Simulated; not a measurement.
Ga₄H₆O₉

Input file:

```
crystal:
  periodic: [false, false, false]
  atoms:
    - {symbol: Ga, position_ang: [-0.061260, 1.685623, 0.077951]}
    - {symbol: Ga, position_ang: [-0.420270, -1.318893, -0.716837]}
    - {symbol: Ga, position_ang: [-2.574464, -0.145059, 0.784472]}
    - {symbol: Ga, position_ang: [2.092406, -0.604499, -0.738895]}
    - {symbol: O, position_ang: [-2.264843, -1.073140, -1.012529]}
    - {symbol: O, position_ang: [1.023500, 0.675571, 1.521305]}
    - {symbol: O, position_ang: [2.267705, 0.090454, 1.022474]}
    - {symbol: O, position_ang: [-1.759798, 1.420914, 0.645754]}
    - {symbol: O, position_ang: [-0.985374, -1.257977, 1.182317]}
    - {symbol: O, position_ang: [0.393193, 0.336686, -1.108028]}
    - {symbol: O, position_ang: [1.105053, -2.206243, -0.873785]}
    - {symbol: O, position_ang: [0.623176, 3.299523, -0.187298]}
    - {symbol: O, position_ang: [3.602039, -0.387847, -1.652552]}
    - {symbol: H, position_ang: [0.477364, -0.103720, 1.775044]}
    - {symbol: H, position_ang: [0.217940, 3.969345, 0.378096]}
    - {symbol: H, position_ang: [-1.028675, -2.113558, 1.635804]}
    - {symbol: H, position_ang: [-3.912703, -0.567392, 1.407621]}
    - {symbol: H, position_ang: [3.719442, -1.084816, -2.311154]}
    - {symbol: H, position_ang: [-2.514422, -0.614963, -1.829791]}
basis:
  gaussian: {orbitals: def2-SVP, initial_orbitals: start.molden}
hamiltonian: {xc: pbe0, dispersion: d4}
scf: {omitted_lower_state_checks: [starts]}
output: {orbitals: {seedname: orbitals}}
```

Run with:

```sh
dft run in.yaml --threads 4 --pin off --events-out ev --progress --plain --max-ram 6963MiB
```

Geometry: r2SCAN-D4/def2-SVP.

Theory: RKS PBE0-D4/def2-SVP.

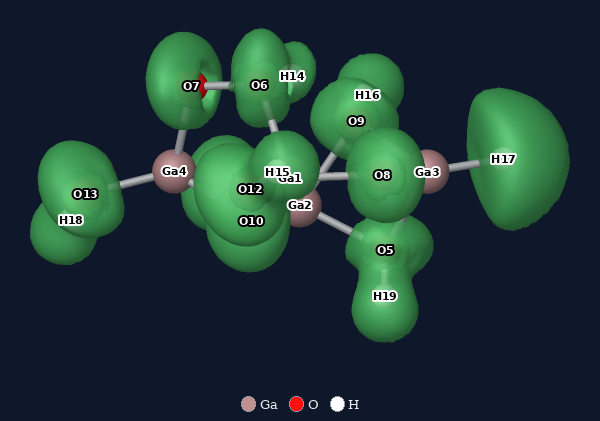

Figure 1. Isosurface of the electron localisation function at 0.75 (green), seen from one side. Only the valence region is drawn (cores and ρ < 0.01 e/Å³ removed).

### Describe the localisation domains.

The surface consists of one region around a hydrogen nucleus, four regions wrapped around O (the valence shell of each) and five joined regions spread over several atoms (H, O), in which their bonds and any lone pairs are merged.


O–O (1.46 Å): the ELF peaks at about 0.80 between the atoms: a shared electron pair. Ga–O (1.77 Å): the ELF peaks at about 0.80 in the valence shell of O, 0.6 Å from its nucleus, and is about 0.25 at the midpoint.

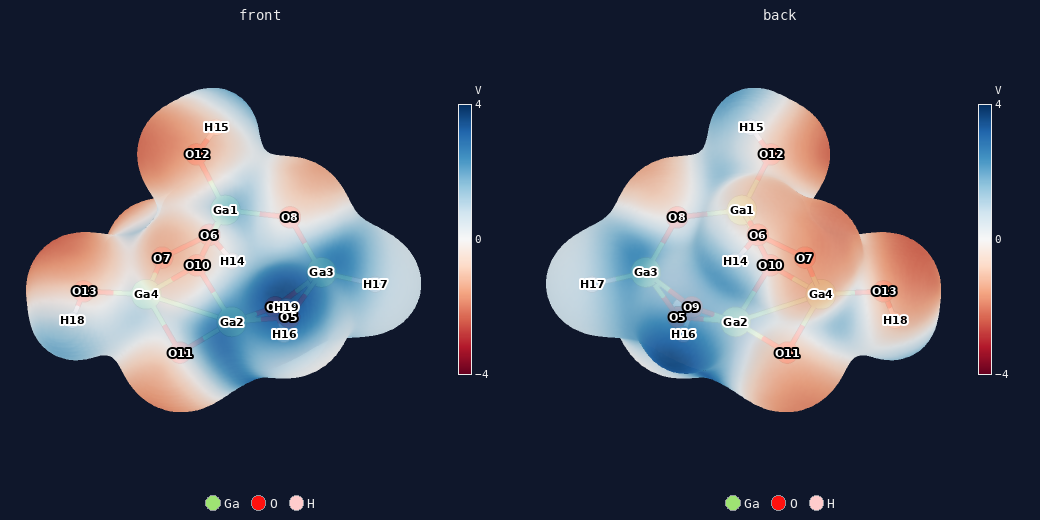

Figure 2. The molecular electrostatic potential painted on the density surface at 0.002 e/bohr³, seen from the front and from behind; the colour scale runs from red (negative) to blue (positive).

### Where is the surface potential most negative and most positive?

The most negative region (about −2.2 V, or −51 kcal/mol for a unit charge) lies over O13, the most positive (about +3.5 V, or +81 kcal/mol for a unit charge) over H16 and H19. O13 is a likely acceptor of a hydrogen bond.

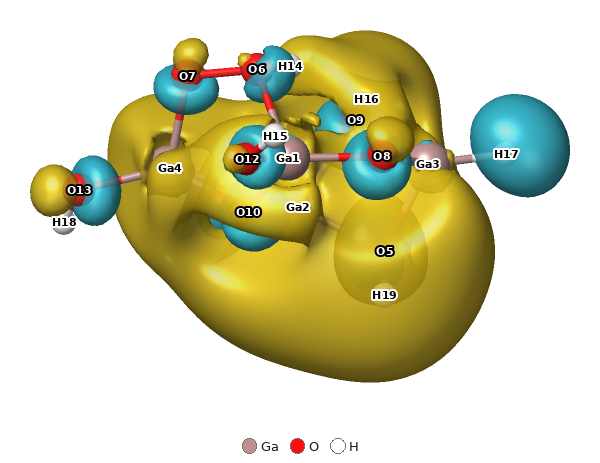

Figure 3. The LUMO at ±0.04 Å⁻³ᐟ² (yellow and cyan are the two phases), seen from one side.

### Where does this orbital lie, and at what energy?

It lies mainly on Ga2 (about 40 %), O5 (about 10 %), O11 (about 10 %), Ga3 (about 5 %) and H19 (about 5 %). Its energy is −1.62 eV.

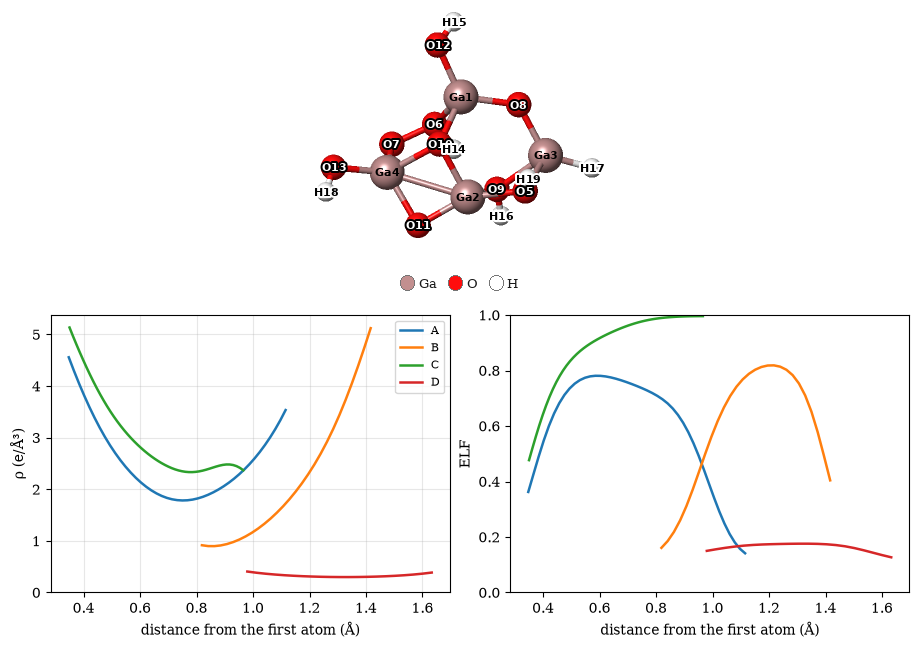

Figure 4. Electron density and electron localisation function along straight lines between neighbouring atoms. The curves leave out the atomic cores. The structure is drawn too.

### Which curve belongs to which contact (Ga–Ga, Ga–O, O–H and O–O)? The first atom named is at distance zero.

Curve A: O–O (1.46 Å): ρ is about 1.8 e/Å³ halfway; the ELF peaks at about 0.80 between the atoms: localised, covalent bonding. Curve B: Ga–O (1.77 Å): ρ at the midpoint is about 0.91 e/Å³; the ELF peaks at about 0.80 in the valence shell of O, 0.6 Å from its nucleus, and is about 0.25 at the midpoint. Curve C: O–H (0.97 Å): ρ at the midpoint is about 3.6 e/Å³; the ELF climbs to about 1 towards the hydrogen, as it does in any bond to H; a covalent bond by its length. Curve D: Ga–Ga (2.61 Å): the density is about 0.3 e/Å³ at the midpoint; the ELF is about 0.20 at the midpoint.

Run time: the PBE0-D4/def2-SVP single point behind this (19 atoms in its input) took 26 s on 4 threads of Arm Neoverse V1. The host was shared with other jobs. The program was a development build.
